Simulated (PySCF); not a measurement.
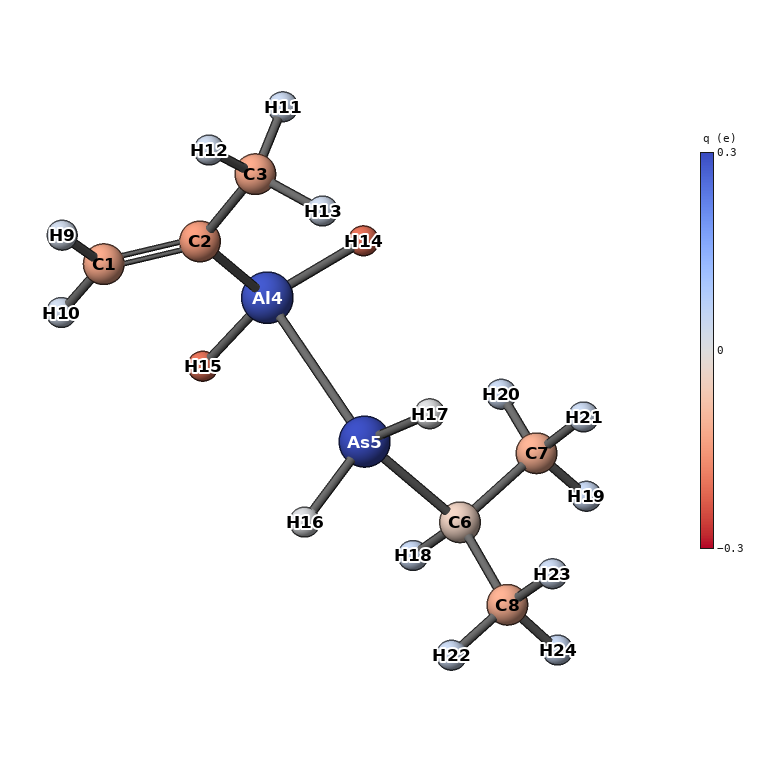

Atoms are coloured by their Hirshfeld charges. The computed structure is the end point of a PBE0-D3(BJ)/def2-SVP optimisation. No frequency run is at hand to confirm it as a minimum. Properties computed with PBE0/pcSseg-1 in benzene (IEF-PCM) (PySCF 2.14.0).

Q: Which atom carries the highest charge (most positive or least negative)?

A: As5 (0.29 e).

Q: And the lowest?

A: H14, H15 (−0.20 e).

Give the Hirshfeld charges atom by atom.

| atom | value (e) |
| --- | --- |
| C1 | −0.12 |
| C2 | −0.14 |
| C3 | −0.13 |
| Al4 | 0.28 |
| As5 | 0.29 |
| C6 | −0.04 |
| C7 | −0.11 |
| C8 | −0.12 |
| H9 | 0.03 |
| H10 | 0.03 |
| H11 | 0.04 |
| H12 | 0.03 |
| H13 | 0.03 |
| H14 | −0.20 |
| H15 | −0.20 |
| H16 | 0.01 |
| H17 | 0.00 |
| H18 | 0.05 |
| H19 | 0.05 |
| H20 | 0.04 |
| H21 | 0.04 |
| H22 | 0.04 |
| H23 | 0.04 |
| H24 | 0.05 |

Timing: the PBE0/pcSseg-1 NMR shielding run behind this (24 atoms in its input) took 1.7 min of wall time on one thread of Arm Neoverse N1, with a peak memory of 1.3 GiB. The host was shared with other jobs.
